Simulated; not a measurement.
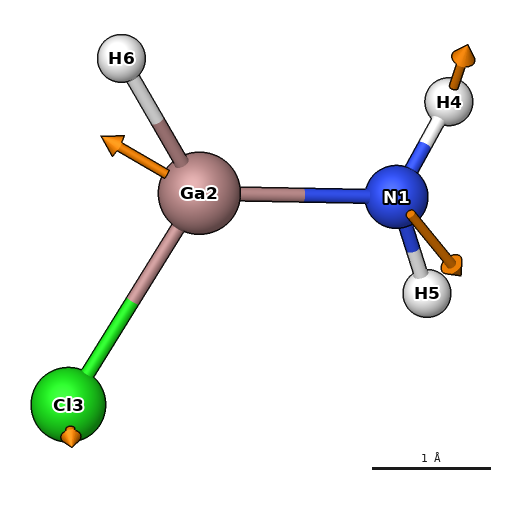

Arrows show the forces on the atoms, 2 Å of arrow for 1 eV/Å; forces under a tenth of the largest aren't drawn. Level of theory: PBE0-D4/def2-TZVP.

**On which atom is the force largest, and how large is it?**

On N1: 0.47 eV/Å.

**Along which bond is the force strongest?**

N1–Ga2, now 1.800 Å: the forces push its atoms apart, so a first step downhill lengthens it.

List the force components in the frame of the picture (x right, y up, z towards the viewer), in eV/Å.

```csv
atom,Fx,Fy,Fz
N1,0.22,−0.27,−0.31
Ga2,−0.29,0.17,0.05
Cl3,0.01,−0.08,0.08
H4,0.06,0.18,0.19
H5,0.00,0.00,0.00
H6,0.00,0.00,0.00
```

The run behind this (6 atoms in its input) took 16 s of wall time on 2 threads (processor not recorded). The program was a development build.
